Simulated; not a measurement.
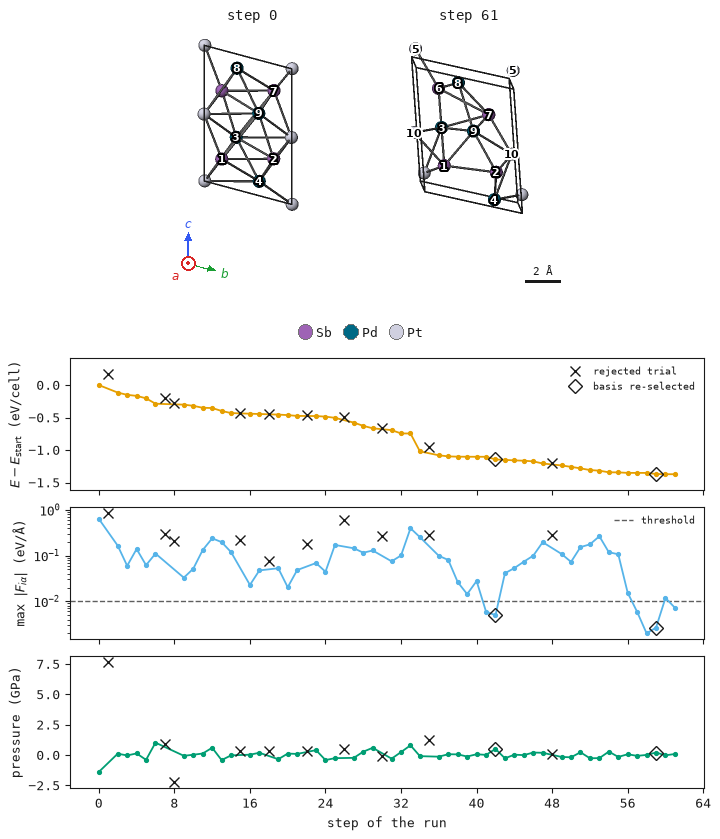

First and last geometry of a relaxation of crystalline Sb2Pd2Pt (built on the Bi2Te2S-166 type type), with the history of the run. A ball-and-stick model of the cell of the calculation, reduced to other axes, seen along the a axis. Lengths and directions refer to the drawn axes.

Case: shaken.

The calculation used DFT, PBEsol, plane waves, PAW.

Input
```yaml
crystal:
  lattice:
    - [2.3003766179, 1.3539456114, 5.0847654883]
    - [-2.2309689759, 1.3157637088, 5.0631940049]
    - [0.0032746467, -5.1990873579, 10.111059026]
  atoms:
    - { symbol: Sb, position: [0.416064815, 0.3926814795, 0.1960187308] }
    - { symbol: Sb, position: [0.5829605568, 0.6105041959, 0.3008495568] }
    - { symbol: Pd, position: [0.7906707814, 0.8058292382, 0.3852749028] }
    - { symbol: Pd, position: [0.2140241254, 0.2027279431, 0.1061247873] }
    - { symbol: Pt, position: [0.0114028906, -0.0088220957, 0.0017548723] }
    - { symbol: Sb, position: [0.3967380761, 0.4055974664, 0.7001214252] }
    - { symbol: Sb, position: [0.5916615589, 0.597682042, 0.8046113606] }
    - { symbol: Pd, position: [0.7937437554, 0.7897914172, 0.8963955039] }
    - { symbol: Pd, position: [0.2126986783, 0.199129653, 0.6059210073] }
    - { symbol: Pt, position: [0.0104850362, 0.0013066327, 0.4929279703] }
kpoints:
  mp_grid: { grid: [4, 4, 2] }
hamiltonian:
  xc: pbesol
scf:
  occupations: { method: fermi_dirac, width: 0.05 }
relax:
  f_tol: 0.01
  cell: {}
  max_steps: 120
```

Command:
```bash
dft run input.yaml --threads 2 --pin off --max-ram 2211MiB --backend cpu --events-out ev --progress --plain --runs-dir out
```

What do the curves and the structures tell?

Answer. The run was cut off at its time limit before the relaxation converged, so the last structure is only a point on the way. The largest move relative to the cell is that of Pd3, 1.20 Å along [1 −2 2]. By element the largest moves are Pd 1.20 Å, Pt 0.99 Å, Sb 0.97 Å. The drawn cell changes as follows: a 4.532 → 4.745 Å (+4.7 %), b 5.687 → 6.069 Å (+6.7 %), c 7.869 → 7.325 Å (−6.9 %), α 103.4° → 102.7°, β 91.0° → 107.3°, γ 112.7° → 102.3°; the volume changes by +3.8 %. Some distances before and after: Pd3–Pd4 2.879 → 5.190 Å, Pt5–Sb7 2.763 → 4.864 Å, Sb6–Pt10 2.879 → 4.864 Å, Sb2–Pd3 3.384 → 5.044 Å. Near contacts open: Pt5–Sb7 (2.76 → 4.86 Å). The space group (tolerance 0.01 Å) goes from P1 (No. 1) to P-1 (No. 2). The energy falls by 1.372 eV per cell of the calculation in 49 accepted moves (61 points after the start). Largest force component: 0.64 eV/Å at the start, 0.0072 eV/Å at the end. The pressure goes from −1.38 to 0.09 GPa. The line search rejected the trial steps at points 1, 7, 8, 15, 18, 22, 26, 30 and more of the run, counted from 0. The SCF was repeated twice at an unchanged geometry on a basis and grid sized afresh for the cell, which shifted the energy by 40.6 meV per cell of the calculation at most. The run took 25 min on 2 threads of Intel(R) Xeon(R) Processor @ 2.50GHz (Skylake/Cascade Lake), on a shared host, peak memory 0.86 GiB.

| step | E − E(0), meV/atom | largest force component, eV/Å | pressure, GPa | volume, Å³/atom | note |
| --- | --- | --- | --- | --- | --- |
| 0 | 0.00 | 0.6354 | -1.38 | 18.068 |  |
| 1 | 17.34 | 0.8603 | 7.68 | 16.974 | rejected |
| 2 | -11.54 | 0.1649 | 0.12 | 17.783 |  |
| 3 | -15.02 | 0.0599 | -0.03 | 17.761 |  |
| 4 | -16.60 | 0.1392 | 0.14 | 17.750 |  |
| 5 | -20.33 | 0.0617 | -0.39 | 17.840 |  |
| 6 | -28.68 | 0.1107 | 1.03 | 17.766 |  |
| 7 | -19.28 | 0.2964 | 0.88 | 17.962 | rejected |
| 8 | -27.23 | 0.2054 | -2.25 | 18.130 | rejected |
| 9 | -30.12 | 0.0329 | -0.06 | 17.885 |  |
| 10 | -31.92 | 0.0517 | 0.03 | 17.888 |  |
| 13 | -39.81 | 0.1975 | -0.41 | 18.072 |  |
| 15 | -42.58 | 0.2164 | 0.33 | 18.004 | rejected |
| 18 | -44.32 | 0.0761 | 0.32 | 18.216 | rejected |
| 21 | -47.44 | 0.0482 | 0.10 | 18.164 |  |
| 23 | -47.65 | 0.0688 | 0.41 | 18.135 |  |
| 26 | -49.34 | 0.6034 | 0.47 | 18.396 | rejected |
| 29 | -66.50 | 0.1293 | 0.60 | 18.330 |  |
| 31 | -69.30 | 0.0749 | -0.29 | 18.434 |  |
| 34 | -102.05 | 0.2529 | -0.09 | 18.411 |  |
| 37 | -109.71 | 0.0803 | 0.07 | 18.329 |  |
| 40 | -110.31 | 0.0278 | 0.07 | 18.302 |  |
| 42 | -114.40 | 0.0050 | 0.51 | 18.307 | same geometry, new basis |
| 45 | -116.38 | 0.0736 | 0.00 | 18.325 |  |
| 48 | -120.37 | 0.2831 | 0.11 | 18.536 | rejected |
| 50 | -125.83 | 0.0728 | -0.18 | 18.546 |  |
| 53 | -131.70 | 0.2647 | -0.25 | 18.684 |  |
| 56 | -135.12 | 0.0153 | 0.07 | 18.673 |  |
| 58 | -135.14 | 0.0020 | 0.01 | 18.674 |  |
| 61 | -137.18 | 0.0072 | 0.09 | 18.753 |  |
